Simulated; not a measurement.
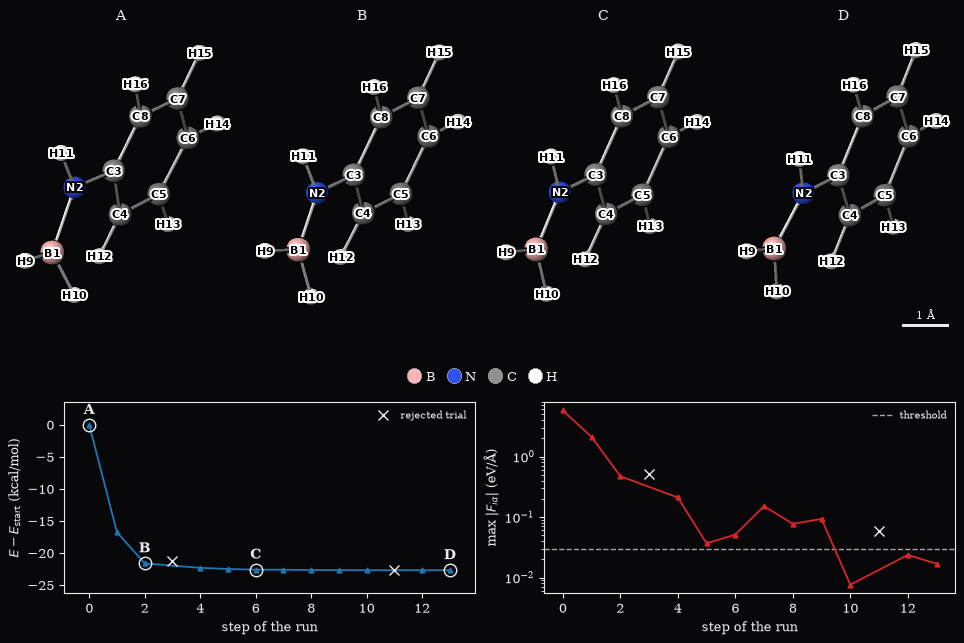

Frames of a relaxation of C6H8BN (coarse preliminary run), marked on the history of the run. Style: ball-and-stick. Shown from a free direction.

The start comes from a force field.

All numbers below come from RKS PBE-D4/def2-SVP. (force threshold 0.03 eV/Å; at most 200 steps)

Describe the path.

Answer. After 11 accepted moves (13 points after the start) the energy has fallen by 22.6 kcal/mol. The largest force component goes from 5.8 to 0.017 eV/Å. The line search rejected the trial steps at points 3, 11 of the run, counted from 0. The forces were under the threshold at step 10 (counted from 0), but the run went on from there. The atom that moves furthest after the best rigid fit is H10 (0.52 Å). By element the largest moves are H 0.52 Å, N 0.19 Å, C 0.16 Å, B 0.10 Å. Near-neighbour distances that change, for instance: B1–N2 1.562 → 1.407 Å, C3–C8 1.333 → 1.411 Å, C4–H12 1.024 → 1.098 Å, N2–C3 1.469 → 1.414 Å. Among the angles between lasting bonds that change: C3–N2–H11 118.6° → 111.7°, C3–C4–C5 114.1° → 120.1°, C3–C4–H12 125.2° → 119.6°. The run took 26 s on 4 threads of Arm Neoverse V2, on a shared host. From step 0 to 2: H9 moves most (0.22 Å), energy −21.6 kcal/mol. From step 2 to 6: H10 moves most (0.27 Å), energy −0.98 kcal/mol. From step 6 to 13: H10 moves most (0.27 Å), energy −0.09 kcal/mol.

```tsv
step	E − E(0), kcal/mol	largest force component, eV/Å	note
0	0.00	5.7808	
1	-16.75	2.1078	
2	-21.59	0.4736	
3	-21.14	0.5234	rejected
4	-22.28	0.2109	
5	-22.46	0.0368	
6	-22.56	0.0515	
7	-22.57	0.1519	
8	-22.62	0.0772	
9	-22.64	0.0932	
10	-22.65	0.0076	
11	-22.64	0.0592	rejected
12	-22.65	0.0237	
13	-22.65	0.0169
```
